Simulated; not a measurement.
Consider HRh3.

```
H Rh
1.0
     4.87875    0.00000    0.00000
     0.00000    4.87875    0.00000
     0.00000    0.00000    4.87875
H Rh
2 6
Direct
  0.00000 0.00000 0.00000
  0.50000 0.50000 0.50000
  0.50000 0.00000 0.00000
  0.00000 0.50000 0.50000
  0.00000 0.50000 0.00000
  0.50000 0.00000 0.50000
  0.00000 0.00000 0.50000
  0.50000 0.50000 0.00000
```

Space group Im-3m; a structure generated by program, which may or may not match a known phase; spin-polarised.

The calculation used DFT PBE, scalar-relativistic, plane waves, PAW.

Predict the valence pseudo-density, electron localisation function and spin density between the atoms.

Answer. Rh–H (2.44 Å): ρ is about 0.26 e/Å³ halfway; the ELF climbs to about 1 towards the hydrogen.
Rh–Rh (2.44 Å): the density is about 0.55 e/Å³ at the midpoint; the ELF is about 0.25 at the midpoint: no shared electron pair shows on this line.
The largest spin moments sit on Rh: +0.7 μB (×6) in one cell of 8 atoms: parallel main moments (a ferromagnetic arrangement) in this solution. The cell of the calculation (4 atoms) carries 2.1 μB of net spin moment.

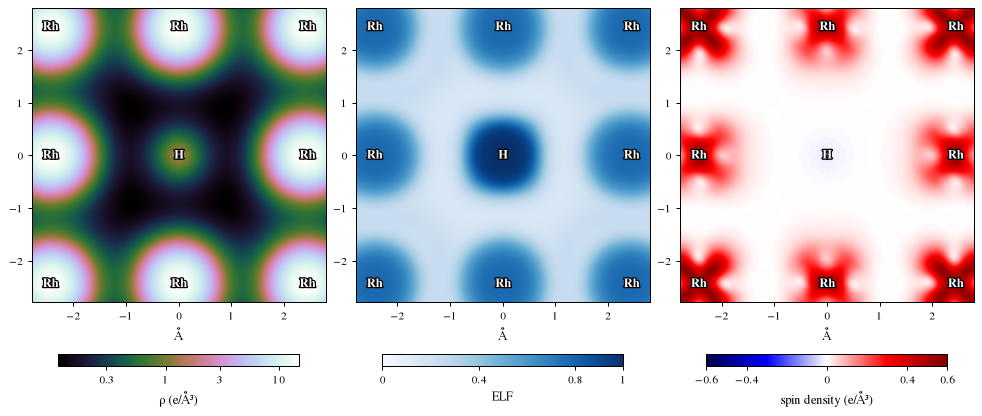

Computed valence pseudo-density, electron localisation function and spin density on the (010) plane of the conventional cell, in this order. 

In a PAW calculation such maps are meaningful between the atoms, not at the nuclei.

Timing: the PBE cell relaxation behind this (4 atoms in its input) took 55 s of wall time on one thread of Intel Xeon Platinum 8488C (Sapphire Rapids), with a peak memory of 0.58 GiB. The command was `dft run input.yaml --threads 1 --pin off --max-ram 2560MiB --backend cpu --events-out ev --progress --plain --runs-dir out`. The host was shared with other jobs. The program was a development build.
